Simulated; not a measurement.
**Single-point calculation of KPt2S2**

The run: single-point calculation of KPt2S2 (Fmmm, 5 atoms in the cell). Method and program: DFT, r2SCAN, plane waves, PAW, no spin polarisation.

The structure is a generated one, with these elements put on the sites of a known structure type; it need not be a known phase. Figures and captions count atoms from 1; the log counts them from 0 in places.

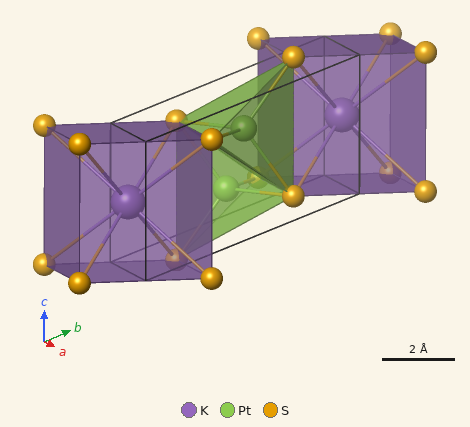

Figure 1. The input geometry (polyhedral view of the cell of the calculation, seen slightly off an axis; polyhedra are completed across the faces of the cell).

### Input
```yaml
crystal:
  lattice:
    - [-2.766201, 2.7799, 0.0]
    - [2.766201, 0.0, 6.674793]
    - [2.766201, 2.7799, 0.0]
  atoms:
    - { symbol: K, position: [0.5, 0.0, 0.5] }
    - { symbol: Pt, position: [0.25, 0.5, 0.25] }
    - { symbol: Pt, position: [0.75, 0.5, 0.75] }
    - { symbol: S, position: [0.1428, 0.2856, 0.8572] }
    - { symbol: S, position: [0.8572, 0.7144, 0.1428] }
  symmetry: { tolerance: 0.0003 }
kpoints:
  mp_grid: { grid: [5, 5, 5], shift: [0, 0, 0] }
magnetization:
  spin_polarized: false
scf:
  occupations: { method: fermi_dirac }
hamiltonian:
  pseudopotentials: { kind: paw }
  xc: r2scan
basis:
  ecutwfc: 500
  xc_grid: 1
output:
  forces: true
  stress: true
  eigenvalues: true
```

Run as:
```bash
dft run input.yaml --threads 1 --pin off --max-ram 2560MiB --backend cpu --events-out ev --progress --plain --runs-dir out
```

### Log
```
Engine: dft, x86_64-unknown-linux-gnu
Pseudopotentials: kind: paw
Pseudopotential: K, paw, valence charge 9, recommended cutoff 500 eV (meta_gga), K.paw
Pseudopotential: Pt, paw, valence charge 18, recommended cutoff 500 eV (meta_gga), Pt.paw
Pseudopotential: S, paw, valence charge 6, recommended cutoff 500 eV (meta_gga), S.paw
Functional definition: r2SCAN
  parameter k0 = 0.174
  parameter k1 = 0.065
  parameter a1 = 4.9479
  exchange = r2scan_x(k0 = k0, k1 = k1, a1 = a1)
  correlation = r2scan_c
Crystal: 5 atoms, lattice volume = 102.655 Å³
Basis set: ecut = 500 eV, 2585 PW (Γ)
Bands: 35, of which v1, the nominal top of the filled ones, is band 29 counted from 1 (28 counted from 0)
Symmetry: 8 space group operations
Space group: Fmmm (ITA 69), of the structure as read, at distance tolerance 1.4e-3 Å
k-points: 27 of 125
Non-local potential: K, projectors of the file, l = 0: 3, l = 1: 2, l = 2: 2
Non-local potential: Pt, projectors of the file, l = 0: 3, l = 1: 2, l = 2: 2, l = 3: 1
Non-local potential: S, projectors of the file, l = 0: 2, l = 1: 2, l = 2: 2
PAW form: soft (Blöchl's): semilocal exchange-correlation on the pseudo side does not see the compensation charge
PAW frozen core: K, regenerated for the run's functional (the file was generated under x = pbe(κ = 0.804, μ = 0.2195149727645171), c = pbe(β = 0.06672455060314922))
PAW frozen core: Pt, regenerated for the run's functional (the file was generated under x = pbe(κ = 0.804, μ = 0.2195149727645171), c = pbe(β = 0.06672455060314922))
PAW frozen core: S, regenerated for the run's functional (the file was generated under x = pbe(κ = 0.804, μ = 0.2195149727645171), c = pbe(β = 0.06672455060314922))
PAW one-centre angular grid: K, 302 points (default); XC on 160 Gauss nodes
PAW one-centre angular grid: Pt, 590 points (default); XC on 160 Gauss nodes
PAW one-centre angular grid: S, 302 points (default); XC on 160 Gauss nodes
Initial density: superposition of atomic densities (neutral atoms: chi_scale 0, normalization atom), corrected by the library's trained network
Initial wavefunctions: pseudopotential atomic-orbital guess
Functional: x = r2scan, c = r2scan; τ floored in thin density (d = 2e-4 eV/Å³)
SCF iter   1: F=—  HF=-28428.774565 eV  |F-HF|=—  |Δ(HF+E_count)|=         —  Δρ=1.64e-2  dr2=4.25e-1  dr2_τ=5.75e-2  ethr=1.77e-3  ⟨swp⟩=6.1  Hψ=3938  notcnv=0  defer=2
preconditioner: auto → LDOS  [metal: Δε(μ)=0.007 eV  Ē_g=10.629 eV  σ=0.100 eV  W_gap=0.02  n_scr=32 (ndim 8)  ℏωp=22.9 eV  f_vac=0.033  D(μ)=7.02/eV (n_scr^D=62)  β→1.0]
SCF iter   2: F=—  HF=-28428.760994 eV  |F-HF|=—  |Δ(HF+E_count)|=   1.36e-2  Δρ=6.57e-3  dr2=1.55e-1  dr2_τ=7.15e-3  ethr=7.46e-4  ⟨swp⟩=2.9  Hψ=1699  notcnv=0  defer=12
SCF iter   3: F=—  HF=-28428.749113 eV  |F-HF|=—  |Δ(HF+E_count)|=   1.19e-2  Δρ=6.27e-3  dr2=6.48e-2  dr2_τ=8.68e-4  ethr=2.73e-4  ⟨swp⟩=2.0  Hψ=1472  notcnv=0  defer=12
SCF iter   4: F=—  HF=-28428.736772 eV  |F-HF|=—  |Δ(HF+E_count)|=   1.23e-2  Δρ=1.16e-3  dr2=3.09e-3  dr2_τ=4.07e-5  ethr=1.14e-4  ⟨swp⟩=2.1  Hψ=1272  notcnv=0  defer=12
SCF iter   5: F=—  HF=-28428.736439 eV  |F-HF|=—  |Δ(HF+E_count)|=   3.33e-4  Δρ=2.40e-4  dr2=6.23e-5  dr2_τ=5.83e-6  ethr=5.42e-6  ⟨swp⟩=2.0  Hψ=1229  notcnv=0  defer=12
SCF iter   6: F=—  HF=-28428.736441 eV  |F-HF|=—  |Δ(HF+E_count)|=   1.67e-6  Δρ=1.07e-4  dr2=8.80e-6  dr2_τ=1.02e-6  ethr=1.09e-7  ⟨swp⟩=2.0  Hψ=1491  notcnv=0  defer=12
SCF iter   7: F=—  HF=-28428.736440 eV  |F-HF|=—  |Δ(HF+E_count)|=   4.08e-7  Δρ=3.34e-5  dr2=8.49e-7  dr2_τ=9.65e-8  ethr=1.54e-8  ⟨swp⟩=2.1  Hψ=1409  notcnv=0  defer=12
SCF iter   8: F=-28428.736440 eV  HF=-28428.736440 eV  |F-HF|=1.21e-8  |Δ(HF+E_count)|=   2.16e-8  Δρ=6.34e-6  dr2=4.34e-8  dr2_τ=4.06e-9  ethr=1.75e-10  ⟨swp⟩=8.3  Hψ=4318  notcnv=0
SCF 1 converged in 8 iterations: F = -28428.736440 eV  dr2 = 4.34e-8
  greatest PAW one-centre occupation: 1.000 electrons in one spin orbital (limit 2), on the Pt atom at site 2 (counted from 0), in its partial waves of l = 0
```

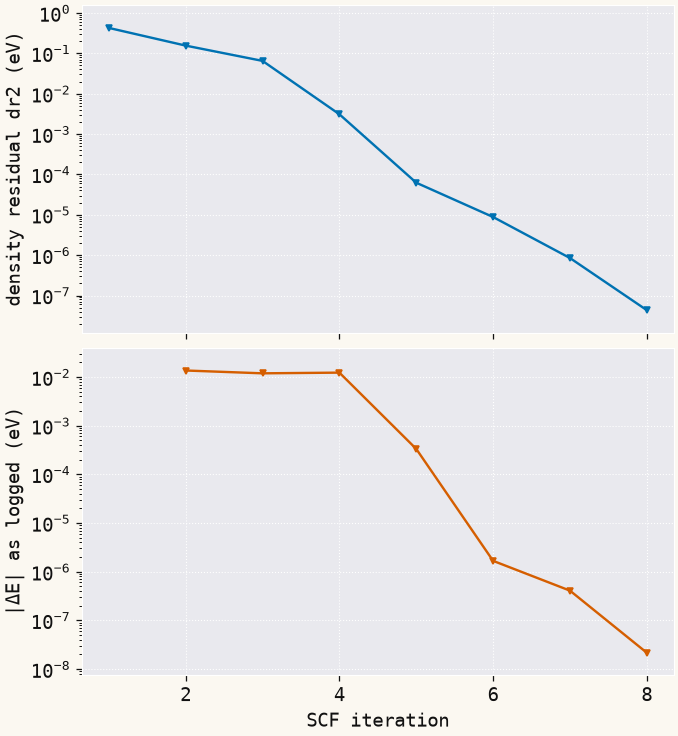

Figure 2. Convergence of the self-consistent field: density residual dr2 and size of the energy change against the SCF iteration. The residual falls at every step.

```
SCF converged after 8 iterations
Free energy (F): -28428.736440 eV
Harris-Foulkes:  -28428.736440 eV  (|F-HF|=1.21e-8)
Internal energy: -28428.495094 eV  (E = F + TS)
E sigma→0 (E₀):  -28428.615767 eV
Entropy (-TS):   -0.241346 eV (-48.269 meV/atom)
Fermi energy:    11.415754 eV
--- Per-component energies (eV) ---
  E_band       = -745.274212
  E_kinetic    = 1750.548500
  E_local      = -7417.610830  (includes V_loc(G=0)·N_el)
  E_nonlocal   = 475.413643
  E_hartree    = 3033.614553
  E_xc         = -818.243771
  E_vxc        = -1052.454443  (∫ρ·V_xc dr)
  E_paw        = -20968.061993  (= ΣΔE_a)
  E_vpaw       = -632.269103  (= ΣTr[D̂ρ^β])
  E_aug_tail   = 0.000313  (compensation charges beyond the density's cutoff)
  E_vtau       = 63.867405  (kinetic-family band-sum trace: ∫τ·v_τ [+ j·A + Jᵃ·Aᵃ] dr)
  E_ewald      = -4483.276801
  E_core_change = -0.878707  (= ΣΔE_core)
  E_smearing   = -0.241346  (= −TS)
  E_closure    = 0.000000  (closes the sum)
  Σ components = -28428.736440   (vs F -28428.736440, Δ=0.00e0)
--- Forces (eV/Å), atoms counted from 1 ---
  atom   1  K      0.00000000     0.00000000     0.00000000
  atom   2  Pt     0.00000000     0.00000000     0.00000000
  atom   3  Pt     0.00000000     0.00000000    -0.00000000
  atom   4  S      0.00000000     0.00000000    -1.00997486
  atom   5  S      0.00000000     0.00000000     1.00997486
  max |Σ_I F_I| component: 0.00e0 eV/Å
--- Stress (GPa, compression-positive) ---
        6.255841       0.000000       0.000000
        0.000000       6.806103       0.000000
        0.000000       0.000000       2.764094
  P = ⅓ Tr σ = 5.2753 GPa (52.753 kbar)
--- Band table (eV; the first three rows and the last of 27) ---
  k-point 0: bands = ["-89.4504", "-89.4246", "-43.2825", "-43.2550", "-43.1289", "-43.0728", "-43.0254", "-43.0144", "-20.8218", "-4.4843", "-3.9827", "-3.4869", "-3.4861", "-3.1363", "3.4952", "4.2536", "4.3749", "4.4012", "5.1199", "6.2302", "6.2581", "8.2721", "8.2883", "9.7405", "10.0111", "10.0209", "10.9964", "11.4032", "11.6400", "12.0569", "12.0884", "14.8763", "16.0786", "16.3774", "16.6501"]
  k-point 1: bands = ["-89.4479", "-89.4271", "-43.2591", "-43.2331", "-43.1234", "-43.0780", "-43.0511", "-43.0384", "-20.8168", "-4.3661", "-3.8860", "-3.4816", "-3.4778", "-3.2064", "3.7691", "4.3478", "4.4482", "4.5505", "5.5601", "5.8247", "6.0016", "8.1093", "8.2352", "9.0810", "9.1664", "9.4808", "11.2071", "11.2701", "11.4954", "11.9452", "12.6953", "15.4653", "15.7171", "16.5100", "16.9236"]
  k-point 2: bands = ["-89.4415", "-89.4335", "-43.1968", "-43.1745", "-43.1175", "-43.1091", "-43.1003", "-43.0915", "-20.8087", "-4.1682", "-3.7529", "-3.4640", "-3.4587", "-3.2965", "4.1028", "4.7944", "4.8128", "4.9718", "5.2139", "5.4063", "6.6390", "7.6008", "7.9733", "8.0800", "8.0907", "8.2636", "11.1696", "11.2591", "11.3731", "11.7068", "13.9684", "14.5189", "15.9425", "17.2186", "17.8483"]
  k-point 26: bands = ["-89.4382", "-89.4366", "-43.2866", "-43.2847", "-43.1020", "-43.0981", "-43.0294", "-42.9920", "-20.7963", "-3.8101", "-3.6545", "-3.5297", "-3.3988", "-3.3895", "3.3067", "3.5193", "5.6277", "5.6293", "5.7124", "6.4437", "6.7738", "6.9376", "7.4254", "7.4620", "8.4599", "8.8956", "9.6757", "9.7557", "11.2928", "11.3213", "15.3635", "15.8418", "16.4032", "16.8023", "17.6374"]
```

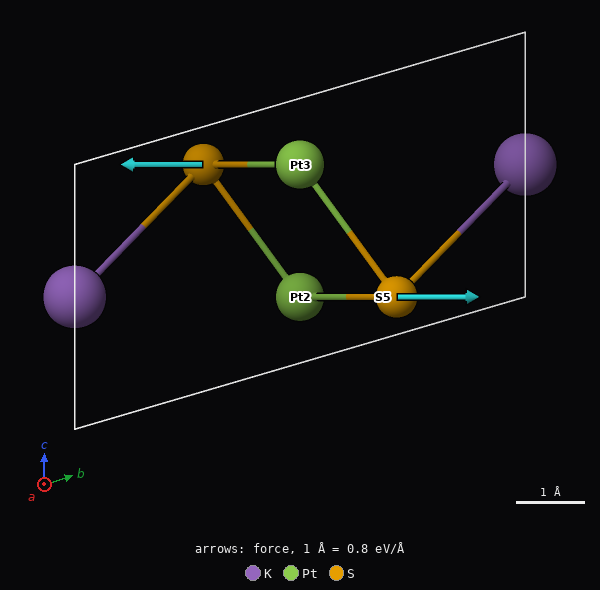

Figure 3. Forces on the atoms as teal arrows (ball-and-stick view of the cell of the calculation, along the a axis; atoms are numbered from 1 in the order of the input). The largest act on S4, S5 (1.01 eV/Å). The geometry is not a stationary point of this energy.

### Results in brief

```json
{"quantity": "outcome", "value": "converged"}
{"quantity": "space group (tolerance 0.01 Å)", "value": "Fmmm (69)"}
{"quantity": "electrons treated", "value": "57"}
{"quantity": "free energy", "value": "−28428.7364 eV"}
{"quantity": "Fermi energy", "value": "11.416 eV"}
{"quantity": "pressure", "value": "5.28 GPa"}
{"quantity": "largest force (length of the vector)", "value": "1.010 eV/Å"}
{"quantity": "hardware", "value": "1 thread of an x86-64 CPU, shared host"}
{"quantity": "wall time", "value": "11 s"}
{"quantity": "peak memory", "value": "0.48 GiB"}
```

### Remarks

Settings chosen away from the usual ones: basis.xc_grid set to 1. Spin–orbit coupling is left out, which matters for Pt. The cell holds an odd number of electrons but the run has no spin polarisation, so it comes out as a metal.
